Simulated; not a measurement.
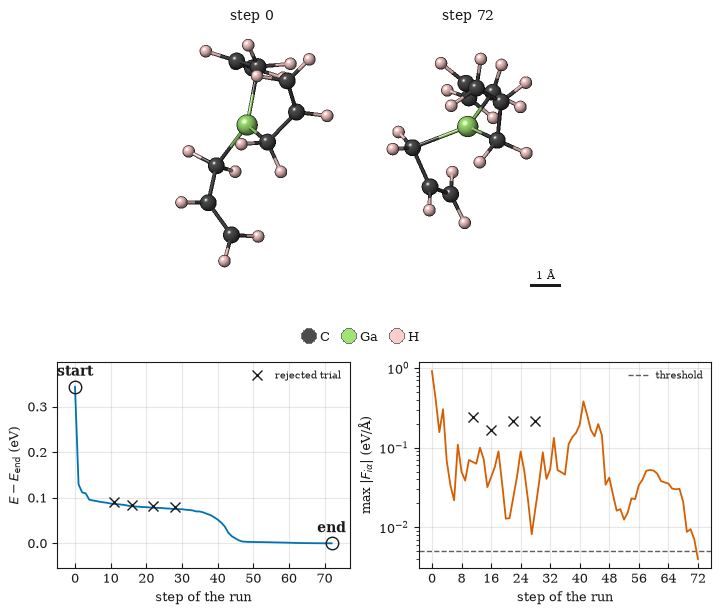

First and last geometry of a relaxation of C₉H₁₅Ga, with the history of the run. Style: ball-and-stick. Shown from a free direction.

The start comes from GFN2-xTB.

These are results of RKS PBE0-D4/def2-TZVP, not measurements. (force threshold 0.005 eV/Å; at most 150 steps)

### What do the curves and the structures tell?

It converged. After 68 accepted moves (72 points after the start) the energy has fallen by 0.344 eV. The largest force component goes from 0.92 to 0.004 eV/Å. The line search rejected the trial steps at points 11, 16, 22, 28 of the run, counted from 0. The atom that moves furthest after the best rigid fit is an H atom (2.60 Å). By element the largest moves are H 2.60 Å, C 1.74 Å, Ga 0.32 Å. Some distances before and after: C–Ga 3.740 → 2.944 Å, C–Ga 2.103 → 1.994 Å, C–C 1.328 → 1.342 Å, C–H 1.079 → 1.086 Å. Bond angles that change, for instance: Ga–C–C 109.3° → 89.2°, Ga–C–H 107.8° → 117.3°, Ga–C–C 108.8° → 113.6°. Among other motions, groups turn about C–Ga by about 85°, C–Ga by about 80°. The run took about 140 s of wall time on a shared GPU.

| step | E − E(0), eV | largest force component, eV/Å | note |
| --- | --- | --- | --- |
| 0 | 0.0000 | 0.9166 |  |
| 1 | -0.2143 | 0.4068 |  |
| 2 | -0.2318 | 0.1569 |  |
| 3 | -0.2340 | 0.3054 |  |
| 4 | -0.2479 | 0.0682 |  |
| 5 | -0.2496 | 0.0338 |  |
| 6 | -0.2509 | 0.0219 |  |
| 7 | -0.2525 | 0.1093 |  |
| 8 | -0.2537 | 0.0499 |  |
| 9 | -0.2547 | 0.0387 |  |
| 10 | -0.2564 | 0.0700 |  |
| 13 | -0.2586 | 0.1001 |  |
| 17 | -0.2629 | 0.0568 |  |
| 20 | -0.2643 | 0.0129 |  |
| 23 | -0.2659 | 0.0428 |  |
| 26 | -0.2672 | 0.0220 |  |
| 30 | -0.2688 | 0.0875 |  |
| 33 | -0.2714 | 0.1330 |  |
| 36 | -0.2759 | 0.0459 |  |
| 39 | -0.2862 | 0.1535 |  |
| 43 | -0.3202 | 0.1675 |  |
| 46 | -0.3372 | 0.1435 |  |
| 49 | -0.3406 | 0.0257 |  |
| 52 | -0.3410 | 0.0125 |  |
| 56 | -0.3417 | 0.0340 |  |
| 59 | -0.3421 | 0.0525 |  |
| 62 | -0.3428 | 0.0381 |  |
| 65 | -0.3432 | 0.0307 |  |
| 69 | -0.3435 | 0.0088 |  |
| 72 | -0.3436 | 0.0040 |  |

Hardware used: one NVIDIA H100 GPU, with 4 threads of AMD EPYC 7R13. The host and GPU were shared, and the program was a development build.
